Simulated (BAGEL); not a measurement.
# CF+ (SMILES [C+]F): HF/aug-cc-pVTZ (density fitting with cc-pvqz-jkfit)

What is the vertical ionisation energy of CF+ at HF/aug-cc-pVTZ (density fitting with cc-pvqz-jkfit)? 

Program for the calculation: BAGEL 1.2.2.

2 further runs of the same task are left out: 2 set aside as unsound or not needed.

**1. The structure to begin with**

CF+: 2 atoms, total charge +1, spin state singlet. SMILES: `[C+]F`. The shape is that of a PBE0-D4/def2-TZVP optimisation.

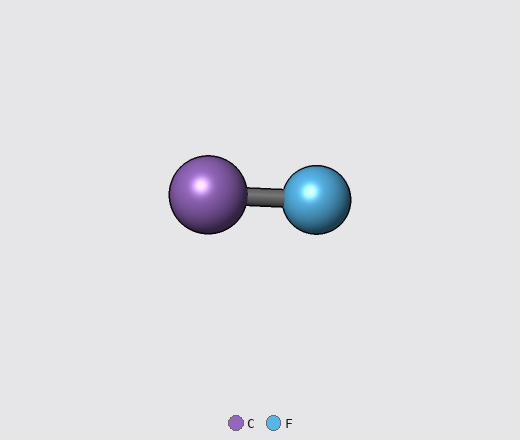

Viewed from a chosen angle; carbon purple, fluorine blue.

**2. A single-point energy at HF/aug-cc-pVTZ (density fitting with cc-pvqz-jkfit)**

The input, input.json:

```json
{ "bagel": [

{
  "title": "molecule",
  "basis": "aug-cc-pvtz.json",
  "df_basis": "cc-pvqz-jkfit",
  "angstrom": true,
  "geometry": [
    { "atom": "C", "xyz": [    0.492270,   -0.160830,    0.253170 ] },
    { "atom": "F", "xyz": [   -0.492270,    0.160830,   -0.253170 ] }
  ]
},
{
  "title": "hf",
  "charge": 1
},
{
  "title": "print",
  "file": "orbitals.molden",
  "orbitals": true
}

]}
```

The basis set aug-cc-pVTZ is read from a file made from the Basis Set Exchange's data (not shown).

Started as:

```bash
$ BAGEL_NUM_THREADS=1 BAGEL input.json > input.out
```

What it wrote:

```text
* using 1 threads per process

  ===============================================================
  ===============================================================

  *** Geometry ***

  { "atom" : "C", "xyz" : [      0.930255,     -0.303925,      0.478422 ] },
  { "atom" : "F", "xyz" : [     -0.930255,      0.303925,     -0.478422 ] },

  Number of auxiliary basis functions:      212

  Since a DF basis is specified, we compute 2- and 3-index integrals:
    o Being stored without compression. Storage requirement is 0.014 GB

  Number of basis functions:       92
  Number of electrons      :       15

    * METHOD: MOLECULE                             0.07

  *** RHF ***

  === Nuclear Repulsion ===
    24.7859488034

      * DIIS with orbital gradients will be used.

  === RHF iteration (aug-cc-pvtz.json) ===
      0       -136.78612224          0.02007080           0.01
      1       -136.84403952          0.01683576           0.02
      2       -136.90051457          0.00122525           0.02
      3       -136.90132997          0.00035177           0.02
      4       -136.90138959          0.00008919           0.02
      5       -136.90139435          0.00002188           0.02
      6       -136.90139457          0.00000408           0.02
      7       -136.90139458          0.00000038           0.02
      8       -136.90139458          0.00000004           0.02
      9       -136.90139458          0.00000001           0.02
    * SCF iteration converged.

    * Permanent dipole moment:
           (   -0.441850,     0.144357,    -0.227240) a.u.

    * METHOD: HF                                   0.24

    * METHOD: PRINT                                0.04

  ===============================================================
```

Run time: 0.87 s. Hardware: 1 thread of AMD EPYC 7R43 (Zen 3), shared host; peak memory 0.079 GiB.

**3. Doublet [CF]2+ at the same level**

The input, input.json:

```json
{ "bagel": [

{
  "title": "molecule",
  "basis": "aug-cc-pvtz.json",
  "df_basis": "cc-pvqz-jkfit",
  "angstrom": "true",
  "geometry": [
    { "atom": "C", "xyz": [       0.492270,      -0.160830,       0.253170 ] },
    { "atom": "F", "xyz": [      -0.492270,       0.160830,      -0.253170 ] }
  ]
},

{
  "title": "uhf",
  "charge": 2,
  "nopen": 1
},

{
  "title": "print",
  "file": "orbitals.molden",
  "orbitals": "true"
}

]}
```

The basis set aug-cc-pVTZ is read from a file made from the Basis Set Exchange's data (not shown).

Started as:

```bash
$ BAGEL_NUM_THREADS=1 BAGEL input.json > input.out
```

What it wrote:

```text
* using 1 threads per process

  ===============================================================
  ===============================================================

  *** Geometry ***

  { "atom" : "C", "xyz" : [      0.930255,     -0.303925,      0.478422 ] },
  { "atom" : "F", "xyz" : [     -0.930255,      0.303925,     -0.478422 ] },

  Number of auxiliary basis functions:      212

  Since a DF basis is specified, we compute 2- and 3-index integrals:
    o Being stored without compression. Storage requirement is 0.014 GB

  Number of basis functions:       92
  Number of electrons      :       15

    * METHOD: MOLECULE                             0.07

  *** Open-shell HF ***

  === Nuclear Repulsion ===
    24.7859488034

      * DIIS with orbital gradients will be used.

  === UHF iteration (aug-cc-pvtz.json) ===
      0       -135.77014311          0.05260976           0.03
      1       -135.88492620          0.04372866           0.03
      2       -135.92029930          0.03237554           0.03
      3       -135.98140315          0.00227939           0.04
      4       -135.98285959          0.00081452           0.03
      5       -135.98326089          0.00031532           0.03
      6       -135.98346132          0.00016613           0.03
      7       -135.98356929          0.00006878           0.03
      8       -135.98360727          0.00002758           0.03
      9       -135.98361511          0.00000643           0.03
     10       -135.98361650          0.00000691           0.03
     11       -135.98361720          0.00000182           0.03
     12       -135.98361722          0.00000031           0.03
     13       -135.98361722          0.00000008           0.03
     14       -135.98361722          0.00000005           0.03
     15       -135.98361722          0.00000002           0.03
     16       -135.98361722          0.00000001           0.04
    * SCF iteration converged.

    * S^2 (UHF) is 0.7735

    * Permanent dipole moment:
           (   -1.579056,     0.515895,    -0.812094) a.u.

    * METHOD: UHF                                  0.60

    * METHOD: PRINT                                0.04

  ===============================================================
```

Wall time 1.1 s (1 thread of AMD EPYC 7R43 (Zen 3), shared host); peak memory 0.14 GiB.

**4. What came out**

Level: HF/aug-cc-pVTZ (density fitting with cc-pvqz-jkfit).

| quantity | value |
| --- | --- |
| singlet CF+: total energy | -136.90139 Eh |
| singlet CF+: HOMO energy | -26.48 eV |
| singlet CF+: LUMO energy | -7.42 eV |
| singlet CF+: HOMO–LUMO gap | 19.06 eV |
| doublet [CF]2+: total energy | -135.98362 Eh |
| doublet [CF]2+: ⟨S²⟩ | 0.773 |
| vertical ionisation energy (to the doublet dication) | 24.974 eV |

Removing an electron at fixed nuclei costs 24.97 eV (2410 kJ/mol). −ε(HOMO) before ionisation, 26.48 eV, is 1.51 eV above this ionisation energy.
